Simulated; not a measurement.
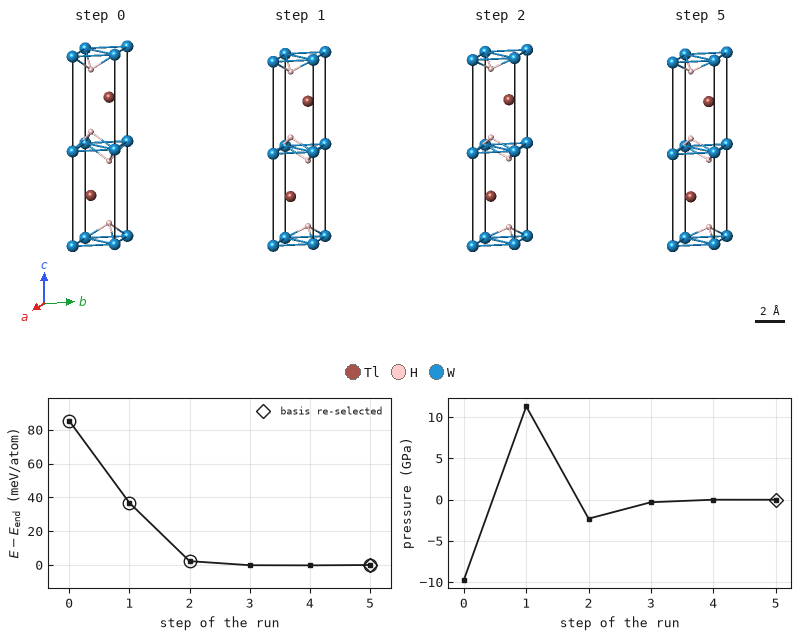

Frames of a relaxation of solid TlH2W (built on the MAX phase (211) type) (coarse preliminary run), marked on the history of the run. A ball-and-stick model of the cell of the calculation, seen slightly off an axis.

Case: MAX phase (211) type (P6_3/mmc, No. 194).

Computed with DFT r2SCAN, scalar-relativistic, plane waves, PAW. (plane-wave cutoff 500 eV; k-point mesh 6 × 6 × 2; occupations gaussian; smearing width 0.1 eV; no spin polarisation; cell and atoms relaxed; force threshold 0.04 eV/Å; at most 70 steps)

Describe the path.

Answer. The largest moves relative to the cell, 0.24 Å, are those of H atoms. Tl and W stay in place. The drawn cell changes as follows: a = b 3.025 → 2.986 Å (−1.3 %), c 13.541 → 13.116 Å (−3.1 %); the volume changes by −5.7 %. Some distances before and after: H–W 2.099 → 1.937 Å, W–W 3.025 → 2.986 Å, Tl–Tl 3.025 → 2.986 Å. Among the angles between lasting bonds that change: W–H–W 92.2° → 100.8°. The space group stays P6_3/mmc (No. 194). Over 4 accepted moves (5 points after the start) the energy falls by 85.3 meV per atom. The largest force component goes from 1 to under 0.0001 eV/Å. The pressure goes from −9.71 to −0.01 GPa. At 1 point the geometry stayed and the basis and grid were re-selected for the new cell (energy shift of 0.2 meV per atom at most each time). Energy changes below include the shifts from bases selected anew. From step 0 to 1: H atoms move most (0.19 Å), volume −12.1 %, energy −48.5 meV per atom. From step 1 to 2: H atoms move most (0.08 Å), volume +10.3 %, energy −34.5 meV per atom. From step 2 to 5: H atoms move most (0.02 Å), volume −2.7 %, energy −2.3 meV per atom.

Timing: the r2SCAN cell relaxation behind this (8 atoms in its input) took 53 s (wall time) on one thread of Arm Neoverse V1, with a peak memory of 0.64 GiB. The command was `dft run input.yaml --threads 1 --pin off --max-ram 2560MiB --backend cpu --events-out ev --progress --plain --runs-dir out`. The host was shared with other jobs. The program was a development build.
